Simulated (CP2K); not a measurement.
**AM1 run of SiHClOF (SMILES [O][SiH](F)Cl)**

Aim: the vertical electron affinity of SiHClOF at AM1, from 2 runs. 

The results are computed with CP2K 2026.2.

5 further runs of the same task are left out: 2 that didn't finish, 3 set aside as unsound or not needed.

### Step 1. Starting point

SiHClOF: 5 atoms, total charge 0, spin state doublet. SMILES: `[O][SiH](F)Cl`. The coordinates come from a GFN2-xTB relaxation.

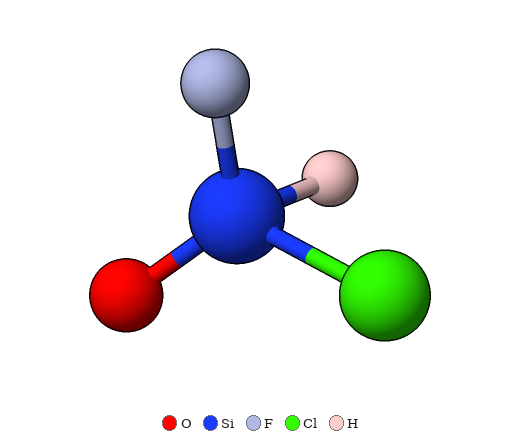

Viewed from a chosen angle; oxygen red, silicon blue, fluorine light blue, chlorine green, hydrogen pink.

### Step 2. Energy and forces at AM1

Contents of calc.inp:

```
&GLOBAL
  PROJECT_NAME calc
  RUN_TYPE ENERGY_FORCE
  PRINT_LEVEL MEDIUM
&END

&FORCE_EVAL
  METHOD QUICKSTEP
  &DFT
    MULTIPLICITY 2
    UKS T
    &QS
      METHOD AM1
      EPS_DEFAULT 1.0E-10
      &SE
        &COULOMB
          CUTOFF [angstrom] 50
          RC_RANGE [angstrom] 0
        &END
        &EXCHANGE
          CUTOFF [angstrom] 50
          RC_RANGE [angstrom] 0
        &END
      &END
    &END
    &POISSON
      PERIODIC NONE
      POISSON_SOLVER ANALYTIC
    &END
    &SCF
      SCF_GUESS ATOMIC
      EPS_SCF 1.0E-07
      MAX_SCF 50
      &OT
        MINIMIZER CG
        PRECONDITIONER FULL_SINGLE_INVERSE
      &END
      &OUTER_SCF
        EPS_SCF 1.0E-07
        MAX_SCF 10
      &END
    &END
    &PRINT
      &MOMENTS
        PERIODIC F
        REFERENCE COM
        MAX_MOMENT 1
      &END
      &MO_CUBES
        NLUMO 3
        NHOMO -1
        WRITE_CUBE F
      &END
      &HIRSHFELD OFF
      &END
    &END
  &END
  &SUBSYS
    &CELL
      ABC 14.5 14.7 14.3
      PERIODIC NONE
    &END
    &COORD
      O     -1.464260     0.870400     0.290780
      Si    -0.136370     0.161930     0.107360
      F      1.013460     0.234270     1.220380
      Cl    -0.030480    -1.825310    -0.501890
      H      0.617640     0.558710    -1.116630
    &END
    &TOPOLOGY
      &CENTER_COORDINATES
      &END
    &END
  &END
  &PRINT
    &FORCES ON
    &END
  &END
&END
```

On the command line:

```sh
$ OMP_NUM_THREADS=1 cp2k.psmp calc.inp > calc.out
```

Standard output:

```text
CP2K| version string:                                       CP2K version 2026.2
 CP2K| Input file name                                                  calc.inp

 GLOBAL| Basis set file name                                           BASIS_SET
 GLOBAL| Potential file name                                           POTENTIAL
 GLOBAL| Coordinate file name                                      __STD_INPUT__
 GLOBAL| Method name                                                        CP2K
 GLOBAL| Project name                                                       calc
 GLOBAL| Run type                                                   ENERGY_FORCE
 GLOBAL| FFT library                                                       FFTW3
 GLOBAL| Diagonalization library                                       ScaLAPACK
 GLOBAL| Global print level                                               MEDIUM
 GLOBAL| Total number of message passing processes                             1
 GLOBAL| Number of threads for this process                                    1
 GLOBAL| CPU model name                                                  UNKNOWN

 CELL| Volume [angstrom^3]:                                          3048.045000
 CELL| Vector a [angstrom]:      14.500     0.000     0.000   |a| =    14.500000
 CELL| Vector b [angstrom]:       0.000    14.700     0.000   |b| =    14.700000
 CELL| Vector c [angstrom]:       0.000     0.000    14.300   |c| =    14.300000
 CELL| Angle (b,c), alpha [degree]:                                    90.000000
 CELL| Angle (a,c), beta  [degree]:                                    90.000000
 CELL| Angle (a,b), gamma [degree]:                                    90.000000
 CELL| Numerically orthorhombic:                                             YES
 CELL| Periodicity                                                          NONE

 GENERATE|  Preliminary Number of Bonds generated:                             0
 GENERATE|  Achieved consistency in connectivity generation.

                                   2008 - 2015

 SEMIEMPIRICAL|                             Coulomb Integral cutoff/taper values
 SEMIEMPIRICAL| Cutoff [a.u.]                                             94.486
 SEMIEMPIRICAL| Taper  [a.u.]                                             94.486
 SEMIEMPIRICAL| Range  [a.u.]                                              0.000

 SEMIEMPIRICAL|                            Exchange Integral cutoff/taper values
 SEMIEMPIRICAL| Cutoff [a.u.]                                             94.486
 SEMIEMPIRICAL| Taper  [a.u.]                                             94.486
 SEMIEMPIRICAL| Range  [a.u.]                                              0.000

 ATOMIC KIND INFORMATION

  1. Atomic kind: O                                     Number of atoms:       1

     Orbital Basis Set                                             Oxygen_STO-6G

       Number of orbital shell sets:                                           2
       Number of orbital shells:                                               2
       Number of primitive Cartesian functions:                               12
       Number of Cartesian basis functions:                                    4
       Number of spherical basis functions:                                    4
       Norm type:                                                              2

     AE Potential information for                                         Oxygen
       Gaussian exponent of the core charge distribution:               3.753049
       Electronic configuration (s p d ...):                       2   4   0   0

  2. Atomic kind: Si                                    Number of atoms:       1

     Orbital Basis Set                                            Silicon_STO-6G

       Number of orbital shell sets:                                           2
       Number of orbital shells:                                               2
       Number of primitive Cartesian functions:                               12
       Number of Cartesian basis functions:                                    4
       Number of spherical basis functions:                                    4
       Norm type:                                                              2

     AE Potential information for                                        Silicon
       Gaussian exponent of the core charge distribution:               1.623245
       Electronic configuration (s p d ...):                       2   2   0   0

  3. Atomic kind: F                                     Number of atoms:       1

     Orbital Basis Set                                           Fluorine_STO-6G

       Number of orbital shell sets:                                           2
       Number of orbital shells:                                               2
       Number of primitive Cartesian functions:                               12
       Number of Cartesian basis functions:                                    4
       Number of spherical basis functions:                                    4
       Norm type:                                                              2

     AE Potential information for                                       Fluorine
       Gaussian exponent of the core charge distribution:               3.858025
       Electronic configuration (s p d ...):                       2   5   0   0

  4. Atomic kind: Cl                                    Number of atoms:       1

     Orbital Basis Set                                           Chlorine_STO-6G

[... 109 lines left out ...]
  eps_taylor     :   0.10000E-15                  max_taylor     :             4
  ----------------------------------- OT ---------------------------------------

  Step     Update method      Time    Convergence         Total energy    Change
  ------------------------------------------------------------------------------
     1 OT CG       0.80E-01    0.0     0.20456458       -43.8022478494 -4.38E+01
     - OT LS       0.32E+00    0.0                      -45.0557871288
     2 OT CG       0.32E+00    0.0     0.16905457       -44.2189281490 -4.17E-01
[... 95 lines of this table left out ...]
    50 OT CG       0.28E+00    0.0     0.00041218       -46.9457000845 -1.10E-05

  Leaving inner SCF loop after reaching    50 steps.

  Core-core repulsion energy [eV]:                           1334.78039892475613
  Core Hamiltonian energy [eV]:                             -2155.36943413322570
  Two-electron integral energy [eV]:                         -913.73686041213273
  Electronic energy [eV]:                                   -2612.23786433929172

  Total energy [eV]:                                        -1277.45746541453582

  Atomic reference energy [eV]:                              1272.60528989242675
  Heat of formation [kcal/mol]:                              -111.89383458169378

  outer SCF iter =    1 RMS gradient =   0.41E-03 energy =        -46.9457000845

  ----------------------------------- OT ---------------------------------------
  Minimizer      : CG                  : conjugate gradient
  Preconditioner : FULL_SINGLE_INVERSE : inversion of
                                         H + eS - 2*(Sc)(c^T*H*c+const)(Sc)^T
  Precond_solver : DEFAULT
  Line search    : 2PNT                : 2 energies, one gradient
  stepsize       :    0.08000000                  energy_gap     :    0.08000000
  eps_taylor     :   0.10000E-15                  max_taylor     :             4
  ----------------------------------- OT ---------------------------------------

  Step     Update method      Time    Convergence         Total energy    Change
  ------------------------------------------------------------------------------
     1 OT CG       0.80E-01    0.0     0.00039902       -46.9457110601 -1.10E-05
     - OT LS       0.32E+00    0.0                      -46.9457161462
     2 OT CG       0.32E+00    0.0     0.00025557       -46.9457274785 -1.64E-05
[... 45 lines of this table left out ...]
    25 OT CG       0.43E+00    0.0     0.00000007       -46.9457503899 -3.99E-12

  *** SCF run converged in    25 steps ***

  Core-core repulsion energy [eV]:                           1334.78039892475613
  Core Hamiltonian energy [eV]:                             -2155.24102147330541
  Two-electron integral energy [eV]:                         -913.99642348899147
  Electronic energy [eV]:                                   -2612.23923321780148

  Total energy [eV]:                                        -1277.45883429304536

  Atomic reference energy [eV]:                              1272.60528989242675
  Heat of formation [kcal/mol]:                              -111.92540167253902

  outer SCF iter =    2 RMS gradient =   0.71E-07 energy =        -46.9457503899
  outer SCF loop converged in   2 iterations or  148 steps

 POPULATION ANALYSIS

 # Atom  Element  Kind  Atomic population (alpha,beta)   Net charge  Spin moment
      1     O        1           3.633543     2.854370    -0.487913     0.779172
      2     Si       2           1.143298     1.407548     1.449154    -0.264250
      3     F        3           3.719179     3.731005    -0.450185    -0.011826
      4     Cl       4           3.724120     3.668398    -0.392518     0.055722
      5     H        5           0.779860     0.338679    -0.118539     0.441181
 # Total charge and spin        13.000000    12.000000    -0.000000

 SE_DIPOLE| Dipole type                                             non-periodic
 SE_DIPOLE| Moment [a.u.]          -0.04904666      -0.66185919       0.24361797
 SE_DIPOLE| Moment [Debye]         -0.12466417      -1.68227811       0.61921504
 SE_DIPOLE| Derivative [a.u.]       0.00000000       0.00000000       0.00000000

 *** WARNING in qs_scf_post_se.F:140 :: Printing of MO cube files not ***
 *** implemented for Semi-Empirical method.                           ***

 ENERGY| Total FORCE_EVAL ( QS ) energy [hartree]            -46.945750389878583

 FORCES| Atomic forces [hartree/bohr]
 FORCES|   Atom     x               y               z               |f|
 FORCES|      1 -1.38301063E-01  7.83359440E-02  1.58367291E-02   1.59732608E-01
 FORCES|      2  1.42577999E-01 -9.21023888E-02 -1.70211114E-02   1.70590311E-01
 FORCES|      3  6.08964333E-03  1.00607894E-02  1.77742346E-02   2.13125938E-02
 FORCES|      4 -8.17207036E-03 -1.15515096E-02 -3.35833896E-03   1.45429897E-02
 FORCES|      5 -2.19450903E-03  1.52571650E-02 -1.32315134E-02   2.03142782E-02
 FORCES| Sum    -2.77555756E-16 -2.77555756E-16  8.32667268E-17
 FORCES| Total atomic force                                       4.01257702E-16

 MEMORY| Estimated peak process memory [MiB]                                 139

 -------------------------------------------------------------------------------
 ----                             MULTIGRID INFO                            ----
 -------------------------------------------------------------------------------
 total grid count     :          2970              cutoff [a.u.]            1.00

 -------------------------------------------------------------------------------
 -                                                                             -
 -                                T I M I N G                                  -
 -                                                                             -
 -------------------------------------------------------------------------------
 SUBROUTINE                       CALLS  ASD         SELF TIME        TOTAL TIME
                                MAXIMUM       AVERAGE  MAXIMUM  AVERAGE  MAXIMUM
 CP2K                                 1  1.0    0.003    0.003    1.381    1.381
 qs_forces                            1  2.0    0.000    0.000    1.373    1.373
 qs_energies                          1  3.0    0.000    0.000    1.371    1.371
 scf_env_do_scf                       1  4.0    0.000    0.000    1.367    1.367
 scf_env_do_scf_inner_loop          148  5.0    0.021    0.021    1.349    1.349
 qs_scf_new_mos                     148  6.0    0.001    0.001    1.211    1.211
 qs_scf_loop_do_ot                  148  7.0    0.001    0.001    1.210    1.210
 ot_scf_mini                        148  8.0    0.002    0.002    1.123    1.123
 dbcsr_multiply_generic            3844 11.0    0.066    0.066    1.050    1.050
 ot_mini                            148  9.0    0.001    0.001    0.585    0.585
 qs_ot_get_derivative               150 10.0    0.001    0.001    0.522    0.522
 make_m2s                          7688 12.0    0.030    0.030    0.429    0.429
 qs_ot_get_p                        300  9.0    0.001    0.001    0.371    0.371
 multiply_cannon                   3844 12.0    0.184    0.184    0.298    0.298
 qs_ot_get_derivative_diag           98 11.0    0.001    0.001    0.278    0.278
 -------------------------------------------------------------------------------

 -------------------------------------------------------------------------------
```

Run time: 1.6 s. Hardware: 1 thread of Arm Neoverse V1, shared host.

(Continued in part 2 of 2.)
